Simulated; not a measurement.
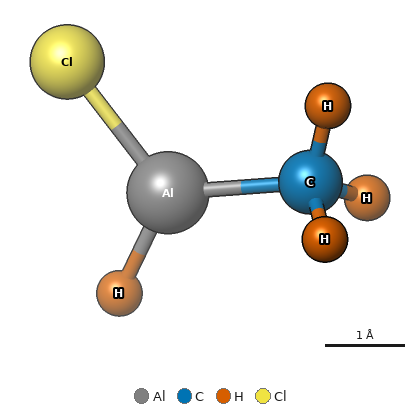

*The starting structure (ball-and-stick view, seen at a tilt). Sticks mark near contacts.*

Bond lengths as drawn: Al–C 1.95 Å, Al–Cl 2.12 Å, Al–H 1.57 Å and C–H 1.08 to 1.09 Å.

**CH4AlCl: nudged elastic band**

- system: CH4AlCl
- method: RHF/def2-mTZVP

It belongs to a series of runs on one base structure; here: band between the two ends.

**Output**
```
Engine: dft, aarch64-unknown-linux-gnu
Functional definition: HF
  exchange = exact_x
  correlation = 0
748 factors; integrals over basis functions are off by at most 5.6e-4 eV
mean field evaluation 1: about -20180.6859 eV, gradient 2.8e1 eV
mean field evaluation 2: about -20180.7921 eV, gradient 2.8e1 eV
mean field evaluation 4: about -20182.8615 eV, gradient 2.0e0 eV
mean field evaluation 8: about -20182.8867 eV, gradient 1.2e-1 eV
mean field -20182.88675122 eV, -741.7074076552 hartree, gradient 5.1e-5 eV, S^2 0.000000; 0 other end points of the search recorded, 0 dependent functions left out
the calculation of the forces begins
reference -20182.88675122 eV, -741.7074076552 hartree; 20, 20 occupied and 55, 55 virtual orbitals, 748 factors
742 factors; integrals over basis functions are off by at most 9.6e-4 eV
mean field evaluation 16: about -20182.5535 eV, gradient 1.8e0 eV
mean field -20182.57537027 eV, -741.6959646166 hartree, gradient 3.9e-5 eV, S^2 0.000000; 0 other end points of the search recorded, 0 dependent functions left out
[... from here on the field's lines of each further geometry are left out, up to the last ...]
NEB iter   1: max|band force component| = 1.253e1 eV/Å  barrier→ = 5.7983 eV  barrier← = 5.4870 eV  Δτ_max = 0.2000 Å  (393 SCF iters)
NEB iter   2: max|band force component| = 2.571e0 eV/Å  barrier→ = 4.7654 eV  barrier← = 4.4540 eV  Δτ_max = 0.1967 Å  (301 SCF iters)
NEB iter   3: max|band force component| = 2.916e0 eV/Å  barrier→ = 4.3385 eV  barrier← = 4.0271 eV  Δτ_max = 0.0997 Å  (304 SCF iters)
NEB iter   4: max|band force component| = 1.345e0 eV/Å  barrier→ = 4.1782 eV  barrier← = 3.8668 eV  Δτ_max = 0.1937 Å  (297 SCF iters)
NEB iter   5: max|band force component| = 1.364e0 eV/Å  barrier→ = 4.5622 eV  barrier← = 4.2508 eV  Δτ_max = 0.1014 Å  (279 SCF iters)
NEB iter   6: max|band force component| = 1.057e0 eV/Å  barrier→ = 4.5110 eV  barrier← = 4.1996 eV  Δτ_max = 0.2000 Å  (292 SCF iters)
NEB iter   7: max|band force component| = 6.332e-1 eV/Å  barrier→ = 4.4231 eV  barrier← = 4.1118 eV  Δτ_max = 0.2000 Å  (292 SCF iters)
NEB iter   8: max|band force component| = 3.101e-1 eV/Å  barrier→ = 4.4369 eV  barrier← = 4.1256 eV  CI = image 4  Δτ_max = 0.2000 Å  (293 SCF iters)
NEB iter   9: max|band force component| = 4.770e-1 eV/Å  barrier→ = 4.4177 eV  barrier← = 4.1063 eV  CI = image 4  Δτ_max = 0.1003 Å  (295 SCF iters)
NEB iter  10: max|band force component| = 2.272e-1 eV/Å  barrier→ = 4.4072 eV  barrier← = 4.0958 eV  CI = image 4  Δτ_max = 0.1177 Å  (293 SCF iters)
NEB iter  11: max|band force component| = 1.288e-1 eV/Å  barrier→ = 4.4025 eV  barrier← = 4.0911 eV  CI = image 4  Δτ_max = 0.0713 Å  (296 SCF iters)
NEB iter  12: max|band force component| = 8.616e-2 eV/Å  barrier→ = 4.4016 eV  barrier← = 4.0903 eV  CI = image 4  Δτ_max = 0.0677 Å  (268 SCF iters)
the calculation of the forces begins
reference -20182.57385735 eV, -741.6959090177 hartree; 20, 20 occupied and 55, 55 virtual orbitals, 742 factors
748 factors; integrals over basis functions are off by at most 9.3e-4 eV
mean field -20178.48518702 eV, -741.5456531546 hartree, gradient 2.7e-5 eV, S^2 0.000000; 1 other end points of the search recorded, 0 dependent functions left out
the calculation of the forces begins
reference -20178.48518702 eV, -741.5456531546 hartree; 20, 20 occupied and 55, 55 virtual orbitals, 748 factors
NEB iter  13: max|band force component| = 3.094e-2 eV/Å  barrier→ = 4.4016 eV  barrier← = 4.0902 eV  CI = image 4  Δτ_max = 0.0000 Å  (575 SCF iters)
```

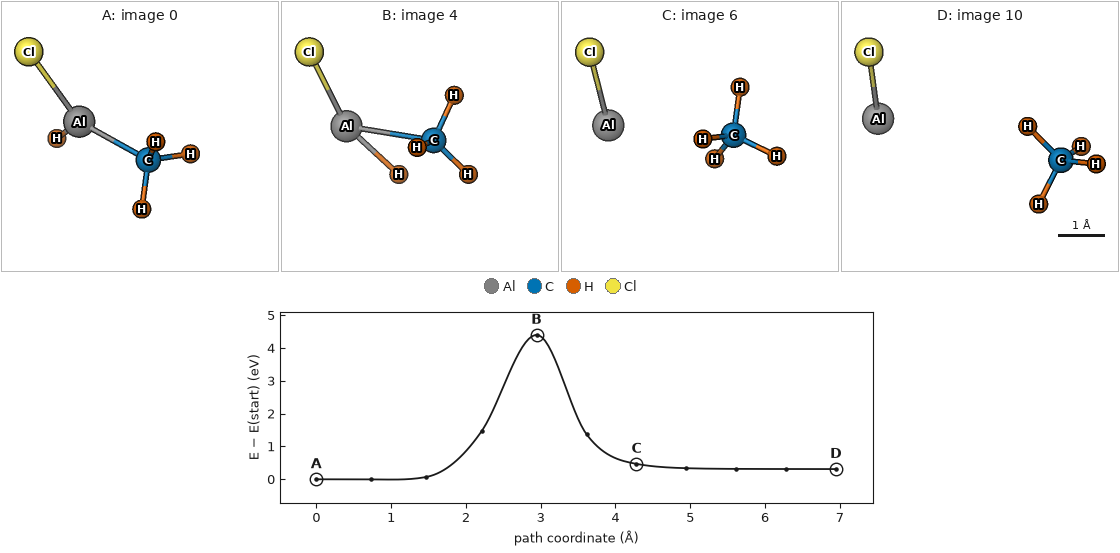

*Images of the last band (counted from 0; ball-and-stick, seen at a tilt) above the energy along the path; the line is a cubic interpolation that uses the forces.*

The highest image is number 4, 4.402 eV above the start and 4.090 eV above the end (the climbing image); the end lies 0.311 eV above the start. The path is 6.95 Å long. The band converged in 13 iterations.

```
Total energy: -20178.48518702 eV, -741.5456531546 hartree
Atom 0 at     0.462561    -0.071874    -0.509244 Å, force     0.005715    -0.004711     0.008253 eV/Å
Atom 1 at     1.152557    -0.033304     1.589547 Å, force     0.007320     0.020146    -0.019455 eV/Å
Atom 2 at     0.456305    -0.729494     2.052462 Å, force    -0.008759    -0.013560     0.006273 eV/Å
Atom 3 at     2.145916    -0.250423     1.960226 Å, force    -0.001107    -0.005287     0.003987 eV/Å
Atom 4 at     0.906177     0.991507     1.863190 Å, force    -0.000390    -0.002990    -0.004629 eV/Å
Atom 5 at     1.874540    -0.384920     0.105761 Å, force     0.004515     0.002784     0.003041 eV/Å
Atom 6 at    -1.558457     0.478508    -0.280943 Å, force    -0.007293     0.003617     0.002530 eV/Å
Dipole moment:     0.255267    -0.057029     0.076842 e Å
this run last wrote the band of iteration 13 to [file]
```

**The last band as extended XYZ (Å, eV, eV/Å)**
```
7
Properties=species:S:1:pos:R:3:forces:R:3 image=0 energy=-20182.88675
Al    0.6054    0.0516   -0.0275    0.0099   0.0109  -0.0200
C     1.0722   -0.0333    1.8669   -0.0290  -0.0018  -0.0105
H     0.2090   -0.1818    2.5053    0.0061  -0.0003   0.0008
H     1.7698   -0.8429    2.0640    0.0042  -0.0078   0.0000
H     1.5664    0.8790    2.1907    0.0008   0.0055  -0.0023
H     1.6357    0.2504   -1.1943    0.0180  -0.0018   0.0092
Cl   -1.4189   -0.1232   -0.6241   -0.0099  -0.0047   0.0228
7
Properties=species:S:1:pos:R:3:forces:R:3 image=1 energy=-20182.88997
Al    0.6197    0.0015   -0.0354    0.0011  -0.0004   0.0017
C     1.0750   -0.0320    1.8627   -0.0019   0.0014  -0.0074
H     0.2889   -0.4724    2.4664    0.0014  -0.0025  -0.0004
H     1.9915   -0.5815    2.0525    0.0021   0.0026  -0.0002
H     1.2305    0.9760    2.2408   -0.0022  -0.0010   0.0013
H     1.6501   -0.0795   -1.2169   -0.0030  -0.0026   0.0047
Cl   -1.4162    0.1878   -0.5892    0.0025   0.0025   0.0004
7
Properties=species:S:1:pos:R:3:forces:R:3 image=2 energy=-20182.81471
Al    0.5967   -0.0400   -0.0451    0.0836  -0.0093   0.1105
C     1.0566    0.0015    1.8251   -0.0310   0.0035   0.1331
H     0.4584   -0.7060    2.3888    0.0056   0.0313   0.1705
H     2.1024   -0.2519    1.9611   -0.0089   0.0174   0.0985
H     0.8843    0.9854    2.2468    0.0030   0.0040   0.1784
H     1.7435   -0.4163   -1.0333   -0.1731   0.0009  -0.4977
Cl   -1.4023    0.4273   -0.5623    0.1209  -0.0480  -0.1934
7
Properties=species:S:1:pos:R:3:forces:R:3 image=3 energy=-20181.42154
Al    0.5226   -0.0497   -0.1649    0.3667   0.0674   1.6718
C     1.0582    0.0019    1.6817   -0.5271   0.1859   0.4639
H     0.4432   -0.7155    2.2047   -0.1572   0.1407   0.7672
H     2.1036   -0.2351    1.8785   -0.2632   0.0329  -0.3068
H     0.8660    1.0054    2.0317   -0.1682   0.0956   0.7807
H     1.9679   -0.4401   -0.4557    0.4939  -0.3904  -2.6735
Cl   -1.5220    0.4332   -0.3949    0.2551  -0.1321  -0.7033
7
Properties=species:S:1:pos:R:3:forces:R:3 image=4 energy=-20178.48519
Al    0.4626   -0.0719   -0.5092    0.0057  -0.0047   0.0083
C     1.1526   -0.0333    1.5895    0.0073   0.0201  -0.0195
H     0.4563   -0.7295    2.0525   -0.0088  -0.0136   0.0063
H     2.1459   -0.2504    1.9602   -0.0011  -0.0053   0.0040
H     0.9062    0.9915    1.8632   -0.0004  -0.0030  -0.0046
H     1.8745   -0.3849    0.1058    0.0045   0.0028   0.0030
Cl   -1.5585    0.4785   -0.2809   -0.0073   0.0036   0.0025
7
Properties=species:S:1:pos:R:3:forces:R:3 image=5 energy=-20181.51672
Al    0.3708   -0.0611   -0.8875   -0.5260  -0.0350  -1.9766
C     1.2947   -0.0799    1.5683    0.7566  -0.2222  -0.1127
H     0.5174   -0.7535    1.9310    0.3421  -0.0532  -0.5845
H     2.1980   -0.2609    2.1090    0.2978  -0.0044   0.7654
H     0.9565    0.9381    1.7661    0.2959  -0.2227  -0.5749
H     1.6994   -0.2888    0.5153   -0.9334   0.4474   2.1387
Cl   -1.5971    0.5061   -0.2212   -0.2330   0.0901   0.3446
7
Properties=species:S:1:pos:R:3:forces:R:3 image=6 energy=-20182.41805
Al    0.0908    0.1248   -1.3785   -0.1800   0.0347  -0.3189
C     1.4025   -0.1212    1.6733    0.0729  -0.0125   0.0654
H     0.6402   -0.8628    1.8683    0.0500  -0.0137  -0.0014
H     2.2513   -0.2828    2.3186    0.0227  -0.0014   0.1592
H     0.9883    0.8631    1.8424    0.0521  -0.0072   0.0037
H     1.7530   -0.2068    0.6517    0.0193  -0.0070   0.1057
Cl   -1.6865    0.4857   -0.1947   -0.0370   0.0072  -0.0136
7
Properties=species:S:1:pos:R:3:forces:R:3 image=7 energy=-20182.54908
Al   -0.2858    0.3636   -1.7217   -0.0415   0.0082  -0.0349
C     1.5231   -0.1623    1.7568    0.0155   0.0057   0.0206
H     0.7970   -0.9583    1.8481    0.0133  -0.0073   0.0007
H     2.3189   -0.3111    2.4732   -0.0014  -0.0043   0.0239
H     1.0368    0.7850    1.9458    0.0143  -0.0010   0.0011
H     1.9450   -0.1643    0.7598    0.0132  -0.0048   0.0108
Cl   -1.8954    0.4474   -0.2810   -0.0135   0.0036  -0.0222
7
Properties=species:S:1:pos:R:3:forces:R:3 image=8 energy=-20182.57014
Al   -0.6192    0.6807   -1.9221   -0.0072   0.0005  -0.0020
C     1.6321   -0.1804    1.8258    0.0069   0.0036  -0.0209
H     0.8324   -0.9082    1.8246    0.0010   0.0004   0.0092
H     2.3523   -0.4323    2.5921   -0.0033  -0.0019   0.0088
H     1.2230    0.8014    2.0231    0.0020  -0.0033   0.0076
H     2.1244   -0.1806    0.8615    0.0077  -0.0007   0.0054
Cl   -2.1055    0.2194   -0.4240   -0.0070   0.0014  -0.0081
7
Properties=species:S:1:pos:R:3:forces:R:3 image=9 energy=-20182.57386
Al   -0.8173    0.8590   -1.9736   -0.0032   0.0000   0.0006
C     1.6882   -0.1642    1.8640    0.0079  -0.0009   0.0014
H     0.7278   -0.6532    1.7755    0.0010  -0.0020   0.0025
H     2.2946   -0.6857    2.5922   -0.0056  -0.0024   0.0036
H     1.5437    0.8591    2.1840    0.0020   0.0006  -0.0035
H     2.1927   -0.1764    0.9065    0.0012   0.0042  -0.0002
Cl   -2.1901   -0.0385   -0.5676   -0.0032   0.0004  -0.0044
7
Properties=species:S:1:pos:R:3:forces:R:3 image=10 energy=-20182.57537
Al   -1.0486    1.1210   -1.9540    0.0006   0.0009  -0.0009
C     1.7698   -0.1887    1.9137   -0.0053  -0.0006   0.0061
H     0.7829   -0.6142    1.7890    0.0124   0.0054   0.0014
H     2.2407   -0.6210    2.7867   -0.0068   0.0052  -0.0129
H     1.6889    0.8826    2.0433    0.0000  -0.0075   0.0013
H     2.3705   -0.4021    1.0393   -0.0007  -0.0023   0.0036
Cl   -2.3646   -0.1776   -0.8371   -0.0001  -0.0011   0.0014
```

This output came from the following input.

**The input**
```yaml
crystal:
  periodic: [false, false, false]
  atoms:
    - { symbol: Al, position_ang: [0.605359, 0.051648, -0.027466] }
    - { symbol: C, position_ang: [1.072198, -0.033264, 1.86689] }
    - { symbol: H, position_ang: [0.209026, -0.181765, 2.505279] }
    - { symbol: H, position_ang: [1.76983, -0.842867, 2.064001] }
    - { symbol: H, position_ang: [1.566406, 0.879026, 2.190722] }
    - { symbol: H, position_ang: [1.635676, 0.250424, -1.194347] }
    - { symbol: Cl, position_ang: [-1.418896, -0.123203, -0.62408] }
basis:
  gaussian: { orbitals: def2-mTZVP }
hamiltonian:
  xc: hf
neb:
  order_check: false
  images: 9
  f_tol: 0.05
  max_iterations: 60
  final_atoms:
    - { symbol: Al, position_ang: [-1.04860636, 1.12101362, -1.95395972] }
    - { symbol: C, position_ang: [1.76980788, -0.18871678, 1.91372655] }
    - { symbol: H, position_ang: [0.78289559, -0.61424015, 1.78901795] }
    - { symbol: H, position_ang: [2.2407135, -0.62101362, 2.78667507] }
    - { symbol: H, position_ang: [1.68885479, 0.88264138, 2.04334525] }
    - { symbol: H, position_ang: [2.37049345, -0.4021318, 1.03928909] }
    - { symbol: Cl, position_ang: [-2.36455986, -0.17755364, -0.83709518] }
  initial_path:
    images:
      - { positions_ang: [[0.605359, 0.051648, -0.027466], [1.072198, -0.033264, 1.86689], [0.209026, -0.181765, 2.505279], [1.76983, -0.842867, 2.064001], [1.566406, 0.879026, 2.190722], [1.635676, 0.250424, -1.194347], [-1.418896, -0.123203, -0.62408]] }
      - { positions_ang: [[0.4843727, 0.04419446, -0.02202007], [1.13863771, -0.02871454, 1.82435137], [0.24787743, -0.20930669, 2.40838181], [1.84960297, -0.82012148, 2.05458611], [1.58129074, 0.90411986, 2.15983756], [1.65898826, 0.20128863, -0.92169257], [-1.52117081, -0.09146124, -0.72244522]] }
      - { positions_ang: [[0.36338641, 0.03674092, -0.01657414], [1.20507742, -0.02416509, 1.78181274], [0.28672887, -0.23684838, 2.31148463], [1.92937593, -0.79737596, 2.04517121], [1.59617548, 0.92921372, 2.12895313], [1.68230051, 0.15215326, -0.64903813], [-1.62344563, -0.05971948, -0.82081043]] }
      - { positions_ang: [[0.24240011, 0.02928739, -0.01112821], [1.27151713, -0.01961563, 1.73927411], [0.3255803, -0.26439007, 2.21458744], [2.0091489, -0.77463044, 2.03575632], [1.61106022, 0.95430759, 2.09806869], [1.70561277, 0.10301789, -0.3763837], [-1.72572044, -0.02797773, -0.91917565]] }
      - { positions_ang: [[0.12141382, 0.02183385, -0.00568228], [1.33795684, -0.01506618, 1.69673547], [0.36443174, -0.29193176, 2.11769025], [2.08892186, -0.75188492, 2.02634143], [1.62594496, 0.97940145, 2.06718425], [1.72892503, 0.05388252, -0.10372926], [-1.82799525, 0.00376403, -1.01754087]] }
      - { positions_ang: [[0.00042752, 0.01438031, -0.00023635], [1.40439656, -0.01051672, 1.65419684], [0.40328317, -0.31947344, 2.02079307], [2.16869483, -0.72913939, 2.01692653], [1.6408297, 1.00449531, 2.03629982], [1.75223728, 0.00474715, 0.16892517], [-1.93027007, 0.03550579, -1.11590609]] }
      - { positions_ang: [[-0.20937925, 0.23570697, -0.39098102], [1.47747882, -0.04615674, 1.70610278], [0.47920566, -0.37842679, 1.97443804], [2.18309856, -0.70751424, 2.17087624], [1.65043472, 0.98012453, 2.0377089], [1.87588852, -0.07662864, 0.34299796], [-2.01712803, -0.0071061, -1.06014391]] }
      - { positions_ang: [[-0.41918603, 0.45703364, -0.7817257], [1.55056108, -0.08179675, 1.75800873], [0.55512814, -0.43738013, 1.92808302], [2.1975023, -0.68588909, 2.32482595], [1.66003974, 0.95575374, 2.03911799], [1.99953975, -0.15800443, 0.51707074], [-2.10398598, -0.04971798, -1.00438173]] }
      - { positions_ang: [[-0.62899281, 0.6783603, -1.17247037], [1.62364335, -0.11743676, 1.80991467], [0.63105063, -0.49633347, 1.881728], [2.21190603, -0.66426393, 2.47877566], [1.66964476, 0.93138295, 2.04052708], [2.12319099, -0.23938022, 0.69114352], [-2.19084394, -0.09232987, -0.94861954]] }
      - { positions_ang: [[-0.83879959, 0.89968696, -1.56321505], [1.69672561, -0.15307677, 1.86182061], [0.70697311, -0.55528681, 1.83537297], [2.22630977, -0.64263878, 2.63272536], [1.67924977, 0.90701217, 2.04193616], [2.24684222, -0.32075601, 0.8652163], [-2.2777019, -0.13494176, -0.89285736]] }
      - { positions_ang: [[-1.04860636, 1.12101362, -1.95395972], [1.76980788, -0.18871678, 1.91372655], [0.78289559, -0.61424015, 1.78901795], [2.2407135, -0.62101362, 2.78667507], [1.68885479, 0.88264138, 2.04334525], [2.37049345, -0.4021318, 1.03928909], [-2.36455986, -0.17755364, -0.83709518]] }
```

Run as:
```bash
dft run input.yaml --threads 1 --pin off --max-ram 2048MiB --backend cpu --events-out ev --progress --plain --runs-dir out
```

**Summary**

```json
{"quantity": "outcome", "value": "converged"}
{"quantity": "highest image above the start", "value": "4.402 eV"}
{"quantity": "highest image above the end", "value": "4.090 eV"}
{"quantity": "hardware", "value": "1 thread of Arm Neoverse V2, 24 GiB of memory available, shared host"}
{"quantity": "wall time", "value": "98 s"}
{"quantity": "peak memory", "value": "0.12 GiB"}
```

**Notes**

Whether the highest image is a saddle point, and of what order, was not checked.
